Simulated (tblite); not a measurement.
# IPEA1-xTB (GBSA thf) run of GeBr2Cl2 (SMILES [Cl][Ge]([Cl])([Br])[Br])

Aim: the energy difference between two shapes of GeBr2Cl2 at IPEA1-xTB (GBSA thf), from 2 runs. The job is set up through an ASE script.

The results are computed with tblite 0.8.0.

8 further runs of the same task are left out: 8 set aside as unsound or not needed.

## Step 1: Starting point

GeBr2Cl2: 5 atoms, total charge 0, spin state singlet. As SMILES, `[Cl][Ge]([Cl])([Br])[Br]`. Geometry: a GFN2-xTB relaxation, a rough one for these elements and not checked as a minimum.

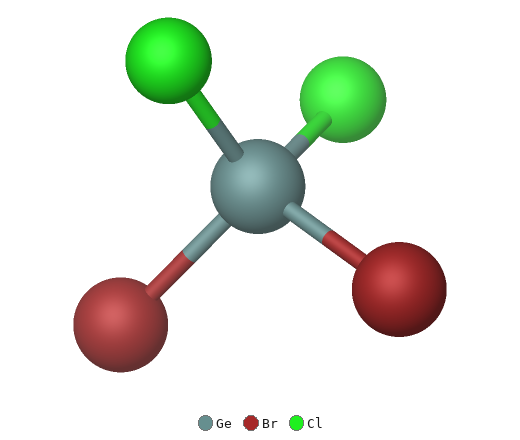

The structure, seen from a chosen angle (germanium teal, bromine red, chlorine green).

## Step 2: The energy at IPEA1-xTB (GBSA thf)

Input file run.py:

```python
import json
import numpy as np
from ase import Atoms
from ase.units import Bohr
from tblite.ase import TBLite
from ase.units import kcal, mol as mol_
from ase.units import Debye

mol = Atoms(["Ge", "Br", "Br", "Cl", "Cl"], positions=Bohr * np.array([
    [-0.101497, -0.001757, -0.071621],
    [-0.018179, -0.032069, 4.325054],
    [4.060625, 0.023187, -1.495851],
    [-1.976483, 3.315184, -1.350001],
    [-1.964446, -3.304545, -1.407581],
]))
start = mol.get_positions()

mol.calc = TBLite(method="IPEA1-xTB", charge=0, solvation=("gbsa", "thf"), verbosity=0)
print(f"E: {mol.get_potential_energy() / (kcal / mol_):.6f} kcal/mol")
print(f"Dipole: {np.linalg.norm(mol.get_dipole_moment()) / Debye:.4f} D")
print("Charges:", np.round(mol.get_charges(), 4))
json.dump(dict(energy=mol.get_potential_energy(), forces=mol.get_forces().tolist(), dipole=mol.get_dipole_moment().tolist(), charges=mol.get_charges().tolist(),
               symbols=mol.get_chemical_symbols(), start=start.tolist(), final=mol.positions.tolist()), open("results.json", "w"))
```

Command:

```console
python run.py
```

The log of the run:

```text
E: -11951.658791 kcal/mol
Dipole: 0.2666 D
Charges: [ 0.03    0.0252  0.025  -0.0401 -0.0401]
```

Run time: 0.22 s. Hardware: 1 thread of Intel Xeon Platinum 8488C (Sapphire Rapids), shared host.

## Step 3: The distorted shape

Input file run.py:

```python
"""IPEA1-xTB single point with ASE"""
import json
import numpy as np
from ase import Atoms
from ase.units import Bohr
from tblite.ase import TBLite
from ase.units import Hartree
from ase.units import Debye

system = Atoms(["Ge", "Br", "Br", "Cl", "Cl"], positions=Bohr * np.array([
    [-0.173464, 0.001536, -0.108706],
    [-0.004588, -0.106826, 4.452576],
    [4.006492, 0.273466, -1.547391],
    [-2.018373, 3.360201, -1.472558],
    [-1.972143, -3.314765, -1.388930],
]))
start = system.get_positions()

system.calc = TBLite(method="IPEA1-xTB", solvation=("gbsa", "thf"), verbosity=0)
print(f"E: {system.get_potential_energy() / Hartree:.6f} Eh")
print(f"Dipole: {np.linalg.norm(system.get_dipole_moment()) / Debye:.4f} D")
print("Charges:", np.round(system.get_charges(), 4))
json.dump(dict(energy=system.get_potential_energy(), forces=system.get_forces().tolist(), dipole=system.get_dipole_moment().tolist(), charges=system.get_charges().tolist(),
               symbols=system.get_chemical_symbols(), start=start.tolist(), final=system.positions.tolist()), open("results.json", "w"))
```

Command:

```console
python run.py
```

The log of the run:

```text
E: -19.038590 Eh
Dipole: 0.3679 D
Charges: [ 0.0325  0.0062  0.0229 -0.0453 -0.0164]
```

Wall time 0.22 s (1 thread of Intel Xeon Platinum 8488C (Sapphire Rapids), shared host).

## Step 4: Summary of results

Level: IPEA1-xTB (GBSA thf).

| quantity | value |
| --- | --- |
| first shape: total energy | -19.04618 Eh |
| first shape: dipole moment | 0.27 D |
| first shape: largest force on an atom | 1.293 eV/Å |
| distorted shape: total energy | -19.03859 Eh |
| distorted shape: dipole moment | 0.37 D |
| distorted shape: largest force on an atom | 2.273 eV/Å |
| energy change with the atoms displaced | 0.207 eV |

What this shows: With the atoms displaced the energy rises by 0.21 eV (19.9 kJ/mol). The first shape isn't relaxed at this level, so the change isn't measured from a minimum. The largest force (first shape) is 1.29 eV/Å: the shape isn't a stationary point for this species at this level.
